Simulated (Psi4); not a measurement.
# SnH4S (Sn(SH)H3): r2SCAN/def2-TZVPP (core potential, sweep point 4)

Aim: the vertical singlet–triplet gap of SnH4S (Sn(SH)H3) at r2SCAN/def2-TZVPP (core potential, sweep point 4), from 2 runs. The job is set up through a Python script.

The calculation is run with Psi4 1.11.

### 1 The molecule

SnH4S has 6 atoms, charge 0, and is taken as a singlet. SMILES: `[H][Sn]([H])([H])[SH]`. Geometry: a GFN2-xTB relaxation, a rough one for these elements and not checked as a minimum.

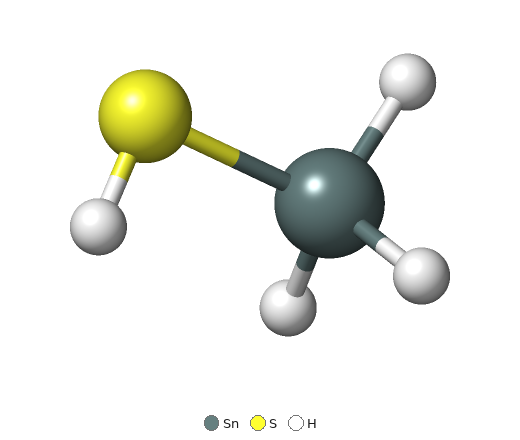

The structure, seen from a chosen angle (tin teal, sulfur yellow, hydrogen white).

### 2 The energy at r2SCAN/def2-TZVPP (core potential, sweep point 4)

File h4ssn.py:

```python
import psi4

psi4.set_memory('1600 MB')
psi4.set_num_threads(1)
psi4.set_output_file('psi4.out', False)

molecule = psi4.geometry("""
0 1
Sn     0.200320    -0.012540    -0.547580
S      0.253630     0.008640     1.840730
H     -1.059420     0.065470     1.998090
H      1.781600    -0.013620    -1.062170
H     -0.593590     1.340570    -1.129870
H     -0.582540    -1.388520    -1.099190
units angstrom
symmetry c1
""")

options = {'puream': True, 'scf_type': 'pk', 'dft_radial_points': 99, 'dft_spherical_points': 590}
psi4.set_options(options)

energy_value, wavefunction = psi4.energy('r2scan/def2-TZVPP', return_wfn=True)
print('E =', round(energy_value, 9))
```

On the command line:

```bash
$ python h4ssn.py
```

psi4.out:

```text
Psi4 1.11 release

   => Loading Basis Set <=

    Name: DEF2-TZVPP
    Role: ORBITAL
    Keyword: BASIS

    !!!  WARNING: ECP capability is in beta. Please check occupations closely.  !!!

         ---------------------------------------------------------
                                   SCF
                              RKS Reference
                        1 Threads,   1525 MiB Core
         ---------------------------------------------------------

  ==> Geometry <==

    Molecular point group: c1
    Full point group: C1

    Geometry (in Angstrom), charge = 0, multiplicity = 1:

       Center              X                  Y                   Z               Mass
    ------------   -----------------  -----------------  -----------------  -----------------
         SN          -0.002818237288    -0.004692914275    -0.495578293420   119.902201630000
         S            0.050491762712     0.016487085725     1.892731706580    31.972071174400
         H           -1.262558237288     0.073317085725     2.050091706580     1.007825032230
         H            1.578461762712    -0.005772914275    -1.010168293420     1.007825032230
         H           -0.796728237288     1.348417085725    -1.077868293420     1.007825032230
         H           -0.785678237288    -1.380672914275    -1.047188293420     1.007825032230

  Running in c1 symmetry.

  Rotational constants: A =      1.82933  B =      0.10855  C =      0.10737 [cm^-1]
  Rotational constants: A =  54842.07156  B =   3254.28120  C =   3218.88490 [MHz]
  Nuclear repulsion =  117.999332221613912

  Charge       = 0
  Multiplicity = 1
  Electrons    = 42
  Nalpha       = 21
  Nbeta        = 21

  ==> Algorithm <==

  SCF Algorithm Type is PK.
  DIIS enabled.
  MOM disabled.
  Fractional occupation disabled.
  Guess Type is SAD.
  Energy threshold   = 1.00e-06
  Density threshold  = 1.00e-06
  Integral threshold = 1.00e-12

  ==> Primary Basis <==

  Basis Set: DEF2-TZVPP
    Blend: DEF2-TZVPP
    Number of shells: 54
    Number of basis functions: 148
    Number of Cartesian functions: 167
    Spherical Harmonics?: true
    Max angular momentum: 3

  Core potential: DEF2-TZVPP
    Number of shells: 4
    Number of ECP primitives: 18
    Number of ECP core electrons: 28
    Max angular momentum: 3

  ==> DFT Potential <==

   => LibXC <=

    Version 7.1.2

   => Composite Functional: R2SCAN <=

    r2SCAN Meta-GGA XC Functional  (0.1021/acs.jpclett.0c02405)

    Deriv               =              1
    GGA                 =           TRUE
    Meta                =           TRUE

    Exchange Hybrid     =          FALSE
    MP2 Hybrid          =          FALSE

   => Exchange Functionals <=

    1.0000   XC_MGGA_X_R2SCAN

   => Correlation Functionals <=

    1.0000   XC_MGGA_C_R2SCAN

   => LibXC Density Thresholds  <==

    XC_MGGA_C_R2SCAN:  1.00E-15
    XC_MGGA_X_R2SCAN:  1.00E-11

   => Molecular Quadrature <=

    Radial Scheme          =       TREUTLER
    Pruning Scheme         =           NONE
    Nuclear Scheme         =       TREUTLER

    Blocking Scheme        =         OCTREE
    BS radius alpha        =              1
    Pruning alpha          =              1
    Radial Points          =             99
    Spherical Points       =            590
    Total Points           =         335088
    Total Blocks           =           2474
    Max Points             =            256
    Max Functions          =            148
    Weights Tolerance      =       1.00E-15

  ==> Integral Setup <==

  Using integral reordering PK algorithm.
  Sizing the integral batches needed.
  Building batch lookup table.
   Calculation information:
      Number of atoms:                   6
      Number of AO shells:              54
      Number of primitives:             88
      Number of atomic orbitals:       167
      Number of basis functions:       148

      Integral cutoff                 1.00e-12
      Number of threads:                 1

	Batch   1 pq = [       0,   11026] index = [             0,60791851] size =     60791851
  Task number: 3
  Buffer size: 30375000
  Buffer per thread: 2
  We computed 996153 shell quartets total.
  Whereas there are 1103355 unique shell quartets.

  ==> DiskJK: Disk-Based J/K Matrices <==

    J tasked:                  Yes
    K tasked:                   No
    wK tasked:                  No
    Memory [MiB]:             1029
    Schwarz Cutoff:          1E-12

  Cached 4.2% of DFT collocation blocks in 0.104 [GiB].

  Minimum eigenvalue in the overlap matrix is 2.9504361507E-03.
  Reciprocal condition number of the overlap matrix is 6.0185805881E-04.
    Using symmetric orthogonalization.

  ==> Pre-Iterations <==

  SCF Guess: Superposition of Atomic Densities via on-the-fly atomic UHF (no occupation information).

 WARNING: Atomic UHF is not converging! Try casting from a smaller basis or call Rob at CCMST.
   -------------------------
    Irrep   Nso     Nmo
   -------------------------
     A        148     148
   -------------------------
    Total     148     148
   -------------------------

  ==> Iterations <==

                        Total Energy        Delta E     RMS |[F,P]|

   @RKS iter SAD:  -613.71569596017832   -6.13716e+02   0.00000e+00
   @RKS iter   1:  -614.68075253466168   -9.65057e-01   5.38957e-03 DIIS/ADIIS
   @RKS iter   2:  -614.59659271712621    8.41598e-02   6.60849e-03 DIIS/ADIIS
   @RKS iter   3:  -614.95567873945004   -3.59086e-01   6.96051e-04 DIIS/ADIIS
   @RKS iter   4:  -614.95844928152621   -2.77054e-03   2.75142e-04 DIIS/ADIIS
   @RKS iter   5:  -614.95924128145123   -7.92000e-04   7.57996e-05 DIIS
   @RKS iter   6:  -614.95933702164336   -9.57402e-05   2.02289e-05 DIIS
   @RKS iter   7:  -614.95934060137108   -3.57973e-06   4.58507e-06 DIIS
   @RKS iter   8:  -614.95934082025462   -2.18884e-07   1.54871e-06 DIIS
   @RKS iter   9:  -614.95934084579631   -2.55417e-08   2.66856e-07 DIIS
  Energy and wave function converged.

  ==> Post-Iterations <==

   Electrons on quadrature grid:
      Ntotal   =   41.9999993854 ; deviation = -6.146e-07

    Orbital Energies [Eh]
    ---------------------

    Doubly Occupied:

       1A    -88.528720     2A     -7.843455     3A     -5.788130
       4A     -5.785621     5A     -5.780305     6A     -5.050034
       7A     -3.390880     8A     -3.388199     9A     -3.387717
      10A     -0.981460    11A     -0.980219    12A     -0.979536
      13A     -0.974638    14A     -0.974435    15A     -0.685575
      16A     -0.496157    17A     -0.382032    18A     -0.318579
      19A     -0.314931    20A     -0.292094    21A     -0.233304

    Virtual:

      22A     -0.038129    23A     -0.000785    24A      0.017910
      25A      0.025729    26A      0.028224    27A      0.103170
      28A      0.105084    29A      0.120352    30A      0.137772
      31A      0.154019    32A      0.189067    33A      0.220768
      34A      0.241485    35A      0.249750    36A      0.293738
      37A      0.336589    38A      0.345158    39A      0.359933
      40A      0.373957    41A      0.396144    42A      0.414254
      43A      0.420733    44A      0.440705    45A      0.463335
      46A      0.489435    47A      0.514374    48A      0.582868
      49A      0.625805    50A      0.635611    51A      0.700261
      52A      0.727151    53A      0.738724    54A      0.741609
      55A      0.837114    56A      0.853185    57A      0.897289
      58A      0.902783    59A      0.952076    60A      0.986510
      61A      0.992516    62A      0.993295    63A      1.017613
      64A      1.034966    65A      1.079060    66A      1.097387
      67A      1.101720    68A      1.109481    69A      1.153458
      70A      1.170362    71A      1.185850    72A      1.299341
      73A      1.440653    74A      1.479718    75A      1.560107
      76A      1.568408    77A      1.575092    78A      1.642813
      79A      1.664694    80A      1.667580    81A      1.687006
      82A      1.810790    83A      1.823912    84A      1.862832
      85A      1.894438    86A      1.939904    87A      1.960370
      88A      1.980734    89A      2.157967    90A      2.362027
      91A      2.387922    92A      2.388223    93A      2.402255
      94A      2.445639    95A      2.461361    96A      2.466802
      97A      2.492266    98A      2.654375    99A      2.666650
     100A      2.730699   101A      2.756897   102A      3.236621
     103A      3.255851   104A      3.258255   105A      3.350742
     106A      3.362318   107A      3.381022   108A      3.423242
     109A      3.426540   110A      3.489488   111A      3.490950
     112A      3.539744   113A      3.553545   114A      3.565825
     115A      3.572773   116A      3.635479   117A      3.712769
     118A      3.815030   119A      3.832775   120A      3.837318
     121A      3.913536   122A      3.935068   123A      4.010489
     124A      4.020895   125A      4.072393   126A      4.103247
     127A      4.109663   128A      4.123368   129A      4.154618
     130A      4.220740   131A      4.688461   132A      4.699469
     133A      4.772577   134A      4.817125   135A      6.770663
     136A      6.777728   137A      6.790943   138A      6.853846
     139A      7.270928   140A      8.897227   141A      9.116545
     142A      9.298480   143A     20.014759   144A     36.797233
     145A     37.104129   146A     37.237567   147A     37.254086
     148A    113.745225

    Final Occupation by Irrep:
              A
    DOCC [    21 ]
    NA   [    21 ]
    NB   [    21 ]

  @RKS Final Energy:  -614.95934084579631

   => Energetics <=

    Nuclear Repulsion Energy =            117.9993322216139120
    One-Electron Energy =               -1164.1651034007757062
    Two-Electron Energy =                 476.5110161474949564
    DFT Exchange-Correlation Energy =     -45.3045858141295525
    Empirical Dispersion Energy =           0.0000000000000000
    VV10 Nonlocal Energy =                  0.0000000000000000
    Total Energy =                       -614.9593408457963051

Computation Completed

Properties will be evaluated at   0.000000,   0.000000,   0.000000 [a0]

Properties computed using the SCF density matrix

 Multipole Moments:

 ------------------------------------------------------------------------------------
     Multipole            Electronic (a.u.)      Nuclear  (a.u.)        Total (a.u.)
 ------------------------------------------------------------------------------------

 L = 1.  Multiply by 2.5417464519 to convert [e a0] to [Debye]
 Dipole X            :          0.6969225           -0.9838594           -0.2869369
 Dipole Y            :         -0.3572008            0.3700794            0.0128786
 Dipole Z            :        -35.0408855           34.5741489           -0.4667366
 Magnitude           :                                                    0.5480344

 ------------------------------------------------------------------------------------

	total time  =         42 seconds =       0.70 minutes
```

The script printed:

```text
E = -614.959340846
```

Wall time 43 s (1 thread of Intel Xeon Platinum 8488C (Sapphire Rapids), shared host); peak memory 1.2 GiB.

[end of part 1 of 2]
